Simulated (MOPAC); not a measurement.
# BCl2O (SMILES [O]B(Cl)Cl): PM6-D3H4X

Aim: the vertical ionisation energy of BCl2O at PM6-D3H4X, from 2 runs. 

The calculation is run with MOPAC 23.2.5.

11 further runs of the same task are left out: 11 set aside as unsound or not needed.

### Step 1. The system as given

BCl2O has 4 atoms, charge 0, and is taken as a doublet. As SMILES, `[O]B(Cl)Cl`. The shape was relaxed beforehand at PM6-D3H4X.

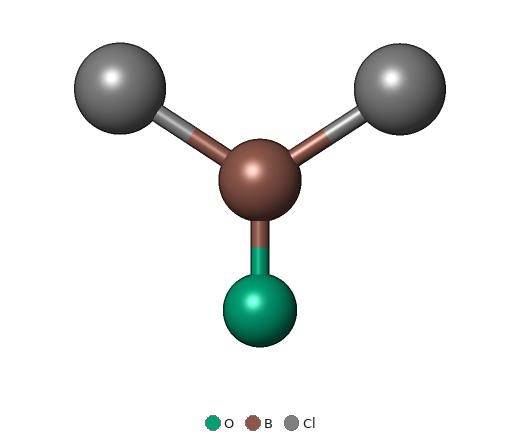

Viewed from a chosen angle; oxygen teal, boron brown, chlorine grey.

### Step 2. The harmonic vibrations at PM6-D3H4X

File calc.mop:

```
PM6-D3H4X DOUBLET UHF FORCE THERMO THREADS=1 AUX(PRECISION=6)
BCl2O charge 0

O 0.178349 1 -1.265024 1 -0.853850 1
B 0.033766 1 -0.135159 1 -0.095772 1
Cl -1.462395 1 0.265455 1 0.757900 1
Cl 1.326643 1 1.052777 1 0.116338 1
```

The run is started by

```console
$ mopac calc.mop
```

calc.out:

```text
MOPAC v23.2.5
PM6-D3H4X CALCULATION RESULTS

 *  PM6-D3H4   - CORRECT DISPERSION AND HYDROGEN BOND TERMS USING THE D3H4 METHOD
 *  DOUBLET    - SPIN STATE DEFINED AS A DOUBLET
 *  UHF        - UNRESTRICTED HARTREE-FOCK CALCULATION
 *  FORCE      - FORCE CALCULATION SPECIFIED
 *  THREADS=1  - MULTI-THREADING NOT USED
 *  AUX        - OUTPUT AUXILIARY INFORMATION
 *  THERMO     - THERMODYNAMIC QUANTITIES TO BE CALCULATED
PM6-D3H4X DOUBLET UHF FORCE THERMO THREADS=1 AUX(PRECISION=6)
 BCl2O charge 0

   ATOM   CHEMICAL          X               Y               Z
  NUMBER   SYMBOL      (ANGSTROMS)     (ANGSTROMS)     (ANGSTROMS)

     1       O          0.17834900  *  -1.26502400  *  -0.85385000  *
     2       B          0.03376600  *  -0.13515900  *  -0.09577200  *
     3      Cl         -1.46239500  *   0.26545500  *   0.75790000  *
     4      Cl          1.32664300  *   1.05277700  *   0.11633800  *

          CARTESIAN COORDINATES

    NO.       ATOM           X           Y           Z

     1         O          0.1783     -1.2650     -0.8539
     2         B          0.0338     -0.1352     -0.0958
     3        Cl         -1.4624      0.2655      0.7579
     4        Cl          1.3266      1.0528      0.1163

           Empirical Formula: O B Cl2  =     4 atoms

      MOLECULAR POINT GROUP   :   C2v

 DOUBLET STATE CALCULATION

          UHF CALCULATION, NO. OF ALPHA ELECTRONS =   12
                           NO. OF BETA  ELECTRONS =   11

          HEAT OF FORMATION =     -74.366272 KCALS/MOLE

          CARTESIAN COORDINATE DERIVATIVES

   NUMBER  ATOM         X            Y            Z

     1       O     -0.002718    -0.002018    -0.000810
     2       B     -0.003885    -0.002880     0.001963
     3      Cl      0.005819     0.007005    -0.000576
     4      Cl      0.000784    -0.002107    -0.000576

 DIPOLE           X         Y         Z       TOTAL
 POINT-CHG.    -0.443    -0.000     0.000     0.443
 HYBRID         0.015     0.000     0.000     0.015
 SUM           -0.428    -0.000     0.000     0.428

          GRADIENT NORM =   0.01131

          TIME FOR SCF CALCULATION =    0.03

          TIME FOR DERIVATIVES     =    0.01

          MOLECULAR WEIGHT =   97.72

          ROTATIONAL CONSTANTS IN CM(-1)

          A =    0.22902310   B =    0.10794119   C =    0.07336393

           PRINCIPAL MOMENTS OF INERTIA IN UNITS OF 10**(-40)*GRAM-CM**2

          A =      122.2268   B =      259.3334   C =      381.5601

          ORIENTATION OF MOLECULE IN FORCE CALCULATION

    NO.       ATOM         X         Y         Z

     1          O      -1.8422    0.0000    0.0000
     2          B      -0.4739    0.0000    0.0000
     3         Cl       0.4879    1.4841    0.0000
     4         Cl       0.4879   -1.4841   -0.0000

    FIRST DERIVATIVES WILL BE USED IN THE CALCULATION OF SECOND DERIVATIVES

          ESTIMATED TIME TO COMPLETE CALCULATION =        0.94 SECONDS

    FOR POINT-GROUP C2v  THERE ARE   4 UNIQUE SYMMETRY FUNCTIONS.

 STEP:   1 TIME =     0.02 SECS, INTEGRAL =      0.02 TIME LEFT: 172799.95
 STEP:   2 TIME =     0.02 SECS, INTEGRAL =      0.03 TIME LEFT: 172799.93
 STEP:   3 TIME =     0.02 SECS, INTEGRAL =      0.05 TIME LEFT: 172799.91
 STEP:   4 TIME =     0.02 SECS, INTEGRAL =      0.06 TIME LEFT: 172799.90
 STEP:   5 TIME =     0.02 SECS, INTEGRAL =      0.08 TIME LEFT: 172799.88
 STEP:   6 TIME =     0.02 SECS, INTEGRAL =      0.09 TIME LEFT: 172799.87
 STEP:   7 TIME =     0.02 SECS, INTEGRAL =      0.11 TIME LEFT: 172799.85
 STEP:   8 TIME =     0.02 SECS, INTEGRAL =      0.12 TIME LEFT: 172799.84
 STEP:   9 TIME =     0.02 SECS, INTEGRAL =      0.15 TIME LEFT: 172799.81
 STEP:  10                       INTEGRAL =      0.15 TIME LEFT: 172799.81
 STEP:  11                       INTEGRAL =      0.15 TIME LEFT: 172799.81
 STEP:  12                       INTEGRAL =      0.15 TIME LEFT: 172799.81

(To convert to Hartree/Bohr^2, multiply by (10^(-21) x N x a0^2)/(4.184 x 627.51) =  0.0642)

           FORCE MATRIX IN MILLIDYNES/ANGSTROM

                  O  1       B  2      Cl  3      Cl  4
 ------------------------------------------------------
     O    1   6.868099
     B    2   4.773600   7.661809
    Cl    3   1.496865   2.701081   4.342894
    Cl    4   1.495542   2.703435   0.576187   4.342894

          HEAT OF FORMATION =     -74.366272 KCALS/MOLE

          ZERO POINT ENERGY       5.482 KCAL/MOL

           NORMAL COORDINATE ANALYSIS (Total motion = 1 Angstrom)

   Root No.       1         2         3         4         5         6

                 1 A1      1 B2      1 B1      2 A1      2 B2      3 A1

                 240.3     385.4     456.5     661.9     862.4    1228.3

           1    0.2140    0.0000   -0.0000    0.3395    0.0000   -0.3760
           2   -0.0000    0.4657    0.0000   -0.0000    0.0279    0.0000
           3   -0.0000    0.0000   -0.1913   -0.0000    0.0000    0.0000
           4    0.2366   -0.0000    0.0000    0.2887    0.0000    0.5933
           5   -0.0000   -0.2114   -0.0000   -0.0000    0.6973   -0.0000
           6   -0.0000   -0.0000    0.6859   -0.0000    0.0000   -0.0000
           7   -0.0843   -0.1441   -0.0000   -0.1206   -0.0788   -0.0056
           8    0.2614   -0.0728    0.0000   -0.1415   -0.1126   -0.0143
           9    0.0000    0.0000   -0.0614   -0.0000    0.0000    0.0000
          10   -0.0844    0.1441   -0.0000   -0.1206    0.0788   -0.0056
          11   -0.2614   -0.0728    0.0000    0.1415   -0.1126    0.0143
          12   -0.0000   -0.0000   -0.0614    0.0000   -0.0000    0.0000

           MASS-WEIGHTED COORDINATE ANALYSIS (NORMAL COORDINATES)

   Root No.       1         2         3         4         5         6

                 1 A1      1 B2      1 B1      2 A1      2 B2      3 A1

                 240.3     385.4     456.5     661.9     862.4    1228.3

           1    0.3309    0.0000   -0.0000    0.5958    0.0000   -0.6097
           2   -0.0000    0.7734    0.0000   -0.0000    0.0433    0.0000
           3   -0.0000    0.0000   -0.3140   -0.0000    0.0000    0.0000
           4    0.3008   -0.0000    0.0000    0.4164    0.0000    0.7909
           5   -0.0000   -0.2886   -0.0000   -0.0000    0.8919   -0.0000
           6   -0.0000   -0.0000    0.9254   -0.0000    0.0000   -0.0000
           7   -0.1942   -0.3562   -0.0000   -0.3151   -0.1825   -0.0136
           8    0.6019   -0.1801    0.0000   -0.3695   -0.2608   -0.0344
           9    0.0000    0.0000   -0.1500   -0.0000    0.0000    0.0000
          10   -0.1942    0.3562   -0.0000   -0.3151    0.1825   -0.0135
          11   -0.6019   -0.1801    0.0000    0.3695   -0.2608    0.0344
          12   -0.0000   -0.0000   -0.1500    0.0000   -0.0000    0.0000

          DESCRIPTION OF VIBRATIONS

 VIBRATION          1    1A1         ATOM PAIR     ENERGY CONTRIBUTION    RADIAL
 FREQUENCY           240.29         B 2 -- Cl3         +29.7% (130.7%)      9.2%
 TRANSITION DIPOLE   0.4452         B 2 -- Cl4         +29.7% (130.7%)      9.2%
 TRAVEL (Ang.)       0.1554         Cl3 -- Cl4         +25.5% (121.0%)    100.0%
 REDUCED MASS       11.6252         O 1 -- B 2         +15.0% ( 92.9%)    100.0%
 EFFECTIVE MASS     35.6710
 FORCE CONSTANT      0.3955

 VIBRATION          2    1B2         ATOM PAIR     ENERGY CONTRIBUTION    RADIAL
 FREQUENCY           385.43         O 1 -- B 2         +45.0% ( 84.6%)      0.0%
 TRANSITION DIPOLE   1.0881         Cl3 -- Cl4         +22.2% ( 59.4%)      0.0%
 TRAVEL (Ang.)       0.1517         B 2 -- Cl4         +16.4% ( 51.1%)      7.6%
 REDUCED MASS        7.5975         B 2 -- Cl3         +16.4% ( 51.1%)      7.6%
 EFFECTIVE MASS     22.7504
 FORCE CONSTANT      0.6650

 VIBRATION          3    1B1         ATOM PAIR     ENERGY CONTRIBUTION    RADIAL
 FREQUENCY           456.55         O 1 -- B 2         +37.1% ( 95.5%)      0.0%
 TRANSITION DIPOLE   1.2688         B 2 -- Cl3         +31.4% ( 87.9%)      0.0%
 TRAVEL (Ang.)       0.1349         B 2 -- Cl4         +31.4% ( 87.9%)      0.0%
 REDUCED MASS        8.1195
 EFFECTIVE MASS     12.0971
 FORCE CONSTANT      0.9971

 VIBRATION          4    2A1         ATOM PAIR     ENERGY CONTRIBUTION    RADIAL
 FREQUENCY           661.86         B 2 -- Cl4         +35.1% ( 79.5%)     74.6%
 TRANSITION DIPOLE   2.1889         B 2 -- Cl3         +35.1% ( 79.5%)     74.6%
 TRAVEL (Ang.)       0.1273         O 1 -- B 2         +16.5% ( 54.5%)    100.0%
 REDUCED MASS        6.2841         Cl3 -- Cl4         +13.3% ( 49.0%)    100.0%
 EFFECTIVE MASS     23.1879
 FORCE CONSTANT      1.6219

 VIBRATION          5    2B2         ATOM PAIR     ENERGY CONTRIBUTION    RADIAL
 FREQUENCY           862.43         B 2 -- Cl4         +35.1% ( 90.8%)     83.5%
 TRANSITION DIPOLE   5.8994         B 2 -- Cl3         +35.1% ( 90.8%)     83.5%
 TRAVEL (Ang.)       0.1016         O 1 -- B 2         +27.5% ( 80.4%)      0.0%
 REDUCED MASS        7.5686         Cl3 -- Cl4          +2.2% ( 22.6%)      0.0%
 EFFECTIVE MASS     14.7421
 FORCE CONSTANT      3.3167

 VIBRATION          6    3A1         ATOM PAIR     ENERGY CONTRIBUTION    RADIAL
 FREQUENCY          1228.26         O 1 -- B 2         +53.6% ( 99.7%)    100.0%
 TRANSITION DIPOLE   2.4097         B 2 -- Cl3         +23.2% ( 65.6%)     33.6%
 TRAVEL (Ang.)       0.0923         B 2 -- Cl4         +23.2% ( 65.6%)     33.6%
 REDUCED MASS        6.4408
 EFFECTIVE MASS     12.6832
 FORCE CONSTANT      5.7249

      SYMMETRY NUMBER FOR POINT-GROUP C2v =  2

          SYSTEM IS A GROUND STATE

 BCl2O charge 0

          MOLECULE IS NOT LINEAR

          THERE ARE  6 GENUINE VIBRATIONS IN THIS SYSTEM
          THIS THERMODYNAMICS CALCULATION IS LIMITED TO
          MOLECULES WHICH HAVE NO INTERNAL ROTATIONS

                    CALCULATED THERMODYNAMIC PROPERTIES
                                          *
   TEMP. (K)   PARTITION FUNCTION   H.O.F.    ENTHALPY  HEAT CAPACITY ENTROPY
                                   KCAL/MOL   CAL/MOLE    CAL/K/MOL  CAL/K/MOL

 298.00  VIB.     0.2059D+01                   807.5831     6.2681     4.1451
         ROT.     0.6203D+05                   888.2803     2.9808    24.9104
         INT.     0.1277D+06                  1695.8634     9.2489    29.0554
         TRA.     0.9338D+27                  1480.4672     4.9680    39.6469
         TOT.                      -74.366    3176.3305    14.2169    68.7023

 200.00  VIB.     0.1362D+01                   294.3838     4.0812     2.0858
         ROT.     0.3411D+05                   596.1613     2.9808    23.7217
         INT.     0.4645D+05                   890.5451     7.0620    25.8075
         TRA.     0.5134D+27                   993.6021     4.9680    37.6657
         TOT.                      -75.658    1884.1472    12.0301    63.4732

 210.00  VIB.     0.1414D+01                   336.4930     4.3392     2.2912
         ROT.     0.3670D+05                   625.9693     2.9808    23.8671
         INT.     0.5190D+05                   962.4624     7.3200    26.1583
         TRA.     0.5524D+27                  1043.2822     4.9680    37.9081
         TOT.                      -75.537    2005.7446    12.2881    64.0664

 220.00  VIB.     0.1471D+01                   381.1413     4.5891     2.4988
         ROT.     0.3935D+05                   655.7774     2.9808    24.0058
         INT.     0.5786D+05                  1036.9187     7.5699    26.5046
         TRA.     0.5924D+27                  1092.9623     4.9680    38.1392
         TOT.                      -75.413    2129.8811    12.5379    64.6439

 230.00  VIB.     0.1531D+01                   428.2472     4.8308     2.7082
         ROT.     0.4206D+05                   685.5855     2.9808    24.1383
         INT.     0.6439D+05                  1113.8326     7.8116    26.8465
         TRA.     0.6332D+27                  1142.6424     4.9680    38.3601
         TOT.                      -75.286    2256.4751    12.7796    65.2066

 240.00  VIB.     0.1595D+01                   477.7295     5.0644     2.9188
         ROT.     0.4483D+05                   715.3935     2.9808    24.2652
         INT.     0.7152D+05                  1193.1231     8.0452    27.1839
         TRA.     0.6749D+27                  1192.3226     4.9680    38.5715
         TOT.                      -75.157    2385.4456    13.0132    65.7554

 250.00  VIB.     0.1664D+01                   529.5084     5.2901     3.1301
         ROT.     0.4766D+05                   745.2016     2.9808    24.3868
         INT.     0.7932D+05                  1274.7100     8.2709    27.5169
         TRA.     0.7176D+27                  1242.0027     4.9680    38.7743
         TOT.                      -75.026    2516.7126    13.2389    66.2913

 260.00  VIB.     0.1737D+01                   583.5051     5.5080     3.3418
         ROT.     0.5055D+05                   775.0097     2.9808    24.5037
         INT.     0.8782D+05                  1358.5148     8.4888    27.8456
         TRA.     0.7610D+27                  1291.6828     4.9680    38.9692
         TOT.                      -74.892    2650.1976    13.4568    66.8148

 270.00  VIB.     0.1815D+01                   639.6427     5.7183     3.5537
         ROT.     0.5350D+05                   804.8177     2.9808    24.6162
         INT.     0.9710D+05                  1444.4605     8.6991    28.1699
         TRA.     0.8054D+27                  1341.3629     4.9680    39.1567
         TOT.                      -74.757    2785.8233    13.6671    67.3266

 280.00  VIB.     0.1898D+01                   697.8458     5.9211     3.7653
         ROT.     0.5650D+05                   834.6258     2.9808    24.7246
         INT.     0.1072D+06                  1532.4716     8.9019    28.4900
         TRA.     0.8505D+27                  1391.0430     4.9680    39.3374
         TOT.                      -74.619    2923.5146    13.8699    67.8273

 290.00  VIB.     0.1985D+01                   758.0409     6.1167     3.9765
         ROT.     0.5955D+05                   864.4339     2.9808    24.8292
         INT.     0.1182D+06                  1622.4748     9.0975    28.8058
         TRA.     0.8965D+27                  1440.7231     4.9680    39.5117
         TOT.                      -74.479    3063.1978    14.0655    68.3175

 300.00  VIB.     0.2078D+01                   820.1564     6.3052     4.1871
         ROT.     0.6266D+05                   894.2419     2.9808    24.9303
         INT.     0.1302D+06                  1714.3984     9.2860    29.1174
         TRA.     0.9432D+27                  1490.4032     4.9680    39.6801
         TOT.                      -74.338    3204.8016    14.2541    68.7975

 310.00  VIB.     0.2176D+01                   884.1228     6.4869     4.3968
         ROT.     0.6581D+05                   924.0500     2.9808    25.0280
         INT.     0.1432D+06                  1808.1728     9.4677    29.4249
         TRA.     0.9908D+27                  1540.0833     4.9680    39.8430
         TOT.                      -74.194    3348.2561    14.4357    69.2679

 320.00  VIB.     0.2279D+01                   949.8725     6.6619     4.6056
         ROT.     0.6902D+05                   953.8580     2.9808    25.1227
         INT.     0.1573D+06                  1903.7306     9.6427    29.7282
         TRA.     0.1039D+28                  1589.7634     4.9680    40.0007
         TOT.                      -74.049    3493.4940    14.6107    69.7290

 330.00  VIB.     0.2389D+01                  1017.3399     6.8305     4.8132
         ROT.     0.7229D+05                   983.6661     2.9808    25.2144
         INT.     0.1727D+06                  2001.0060     9.8113    30.0276
         TRA.     0.1088D+28                  1639.4435     4.9680    40.1536
         TOT.                      -73.902    3640.4495    14.7793    70.1812

 340.00  VIB.     0.2504D+01                  1086.4615     6.9928     5.0195
         ROT.     0.7560D+05                  1013.4742     2.9808    25.3034
         INT.     0.1893D+06                  2099.9357     9.9736    30.3229
         TRA.     0.1138D+28                  1689.1236     4.9680    40.3019
         TOT.                      -73.754    3789.0593    14.9416    70.6248

 350.00  VIB.     0.2626D+01                  1157.1759     7.1491     5.2245
         ROT.     0.7896D+05                  1043.2822     2.9808    25.3898
         INT.     0.2073D+06                  2200.4581    10.1299    30.6143
         TRA.     0.1189D+28                  1738.8037     4.9680    40.4459
         TOT.                      -73.603    3939.2619    15.0979    71.0602

 360.00  VIB.     0.2754D+01                  1229.4236     7.2995     5.4280
         ROT.     0.8236D+05                  1073.0903     2.9808    25.4738
         INT.     0.2268D+06                  2302.5139    10.2803    30.9018
         TRA.     0.1240D+28                  1788.4838     4.9680    40.5859
         TOT.                      -73.452    4090.9977    15.2483    71.4876

 370.00  VIB.     0.2889D+01                  1303.1472     7.4443     5.6300
         ROT.     0.8582D+05                  1102.8984     2.9808    25.5554
         INT.     0.2479D+06                  2406.0455    10.4251    31.1854
         TRA.     0.1292D+28                  1838.1639     4.9680    40.7220
         TOT.                      -73.298    4244.2095    15.3931    71.9074

 380.00  VIB.     0.3031D+01                  1378.2912     7.5836     5.8304
         ROT.     0.8932D+05                  1132.7064     2.9808    25.6349
         INT.     0.2707D+06                  2510.9976    10.5644    31.4653
         TRA.     0.1345D+28                  1887.8440     4.9680    40.8545
         TOT.                      -73.144    4398.8417    15.5324    72.3198

 390.00  VIB.     0.3180D+01                  1454.8023     7.7177     6.0291
         ROT.     0.9287D+05                  1162.5145     2.9808    25.7124
         INT.     0.2953D+06                  2617.3168    10.6985    31.7415
         TRA.     0.1398D+28                  1937.5242     4.9680    40.9835
         TOT.                      -72.988    4554.8410    15.6665    72.7250

 400.00  VIB.     0.3337D+01                  1532.6289     7.8468     6.2261
         ROT.     0.9647D+05                  1192.3226     2.9808    25.7878
         INT.     0.3219D+06                  2724.9515    10.8276    32.0140
         TRA.     0.1452D+28                  1987.2043     4.9680    41.1093
         TOT.                      -72.830    4712.1557    15.7956    73.1233

   *: NOTE: HEATS OF FORMATION ARE RELATIVE TO THE
            ELEMENTS IN THEIR STANDARD STATE AT 298K
              (=  Standard Enthalpy of Formation).

            Hvib:  Zero-point energy is not included.
                   frequencies of less than zero cm-1 are not included.
            Hrot = (3/2)RT
            Htra = (3/2)RT + pV = (5/2)RT

            Heat capacity is Cp, not Cv

           FORCE CONSTANT IN CARTESIAN COORDINATES (Millidynes/A)

    ATOM   CHEMICAL       X               Y               Z
   NUMBER   SYMBOL  FORCE CONSTANT  FORCE CONSTANT  FORCE CONSTANT

      1       O        6.812588        0.851504        0.194401
      2       B        6.526980        3.847158        1.136790
      3      Cl        1.870538        2.881035        0.100748
      4      Cl        1.870427        2.881146        0.100748

 *                    *
 * JOB ENDED NORMALLY *
 *                    *

 TOTAL JOB TIME:             0.20 SECONDS

 == MOPAC DONE ==
```

Wall time 0.22 s (1 thread of Arm Neoverse N1, shared host).

(Part 1 of 2 ends here.)
